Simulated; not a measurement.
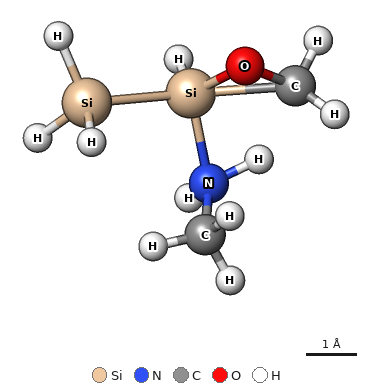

This is the input geometry for a saddle-point search of C2H11NOSi2. A ball-and-stick model, seen at a tilt.

The reaction that was planned forms N2–H6, Si1–C5 and breaks Si1–N2, C5–H6 (atoms numbered from 1 in input order).

These are results of an electronic-structure code, RKS PBE0-D4/def2-TZVP, not measurements.

Input
```yaml
crystal:
  periodic: [false, false, false]
  atoms:
    - {symbol: Si, position_ang: [-0.151531, 0.987437, -0.215056]}
    - {symbol: N, position_ang: [0.624266, -0.650172, -0.816734]}
    - {symbol: C, position_ang: [0.457263, -1.853011, -0.004294]}
    - {symbol: O, position_ang: [0.511443, 1.457476, 1.214201]}
    - {symbol: C, position_ang: [1.809309, 1.381653, 0.463794]}
    - {symbol: H, position_ang: [1.535422, -0.031271, -0.581924]}
    - {symbol: H, position_ang: [-0.159250, 1.862767, -1.424912]}
    - {symbol: Si, position_ang: [-2.393098, 0.344915, 0.215670]}
    - {symbol: H, position_ang: [0.525292, -0.820195, -1.818749]}
    - {symbol: H, position_ang: [1.178758, -2.629210, -0.297316]}
    - {symbol: H, position_ang: [0.630499, -1.591506, 1.049454]}
    - {symbol: H, position_ang: [-0.561348, -2.258557, -0.093897]}
    - {symbol: H, position_ang: [2.525862, 0.825817, 1.095896]}
    - {symbol: H, position_ang: [2.202309, 2.403073, 0.324763]}
    - {symbol: H, position_ang: [-2.499704, -0.647201, 1.334481]}
    - {symbol: H, position_ang: [-2.987203, -0.306435, -1.002134]}
    - {symbol: H, position_ang: [-3.248187, 1.524322, 0.556958]}
basis:
  gaussian: {orbitals: def2-TZVP}
hamiltonian: {xc: pbe0, dispersion: d4}
saddle:
  f_tol: 0.01
  max_steps: 150
  mode_guess:
    - [0.2973, 0.1940, 0.0976]
    - [0.0785, -0.0675, -0.0357]
    - [0.0279, -0.0385, 0.0018]
    - [-0.1230, 0.2200, 0.3040]
    - [-0.2295, 0.2060, 0.0719]
    - [-0.0541, -0.6227, -0.2940]
    - [-0.0447, 0.0413, -0.0220]
    - [0.1364, 0.0207, -0.0014]
    - [-0.0287, -0.0399, -0.0308]
    - [0.0031, -0.0578, 0.0157]
    - [0.0015, 0.0023, -0.0058]
    - [0.0079, 0.0349, -0.0259]
    - [-0.1395, -0.0195, -0.1762]
    - [-0.0374, 0.1248, 0.1037]
    - [0.0042, 0.0040, -0.0097]
    - [0.0525, 0.0165, 0.0152]
    - [0.0475, -0.0187, -0.0083]
```

Question: What does the optimiser find from here?

Answer: The search converged after 19 steps with a largest force component of 0.0011 eV/Å and a curvature of −5.36 eV/Å² along the mode that it followed. The atom that moves furthest after the best rigid fit is H11 (0.092 Å). By element the largest moves are H 0.092 Å, C 0.035 Å, Si 0.031 Å, O 0.028 Å, N 0.014 Å. Near-neighbour distances that change, for instance: Si1–N2 1.909 → 1.882 Å, Si1–O4 1.644 → 1.622 Å, C5–H13 1.105 → 1.095 Å, C3–H10 1.100 → 1.091 Å. The run took about 130 s of wall time on a shared GPU.

Final geometry:

```xyz
17

Si   -0.1567    0.9601   -0.2020
N     0.6119   -0.6438   -0.8180
C     0.4877   -1.8441    0.0106
O     0.4992    1.4347    1.2030
C     1.8117    1.3626    0.4606
H     1.5264   -0.0208   -0.6027
H    -0.1447    1.8303   -1.4079
Si   -2.4053    0.3512    0.2065
H     0.4742   -0.8264   -1.8065
H     1.1858   -2.6142   -0.3197
H     0.7213   -1.5767    1.0420
H    -0.5280   -2.2405   -0.0212
H     2.5117    0.8227    1.1067
H     2.1824    2.3805    0.3204
H    -2.5504   -0.6627    1.2908
H    -2.9949   -0.2483   -1.0300
H    -3.2323    1.5351    0.5678
```

The end point in the same view:

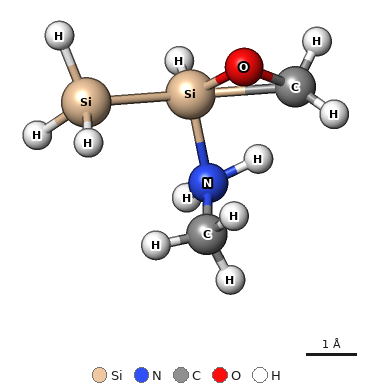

Hardware used: one NVIDIA H100 GPU, with 3 threads (processor not recorded). The GPU was shared, and the program was a development build.
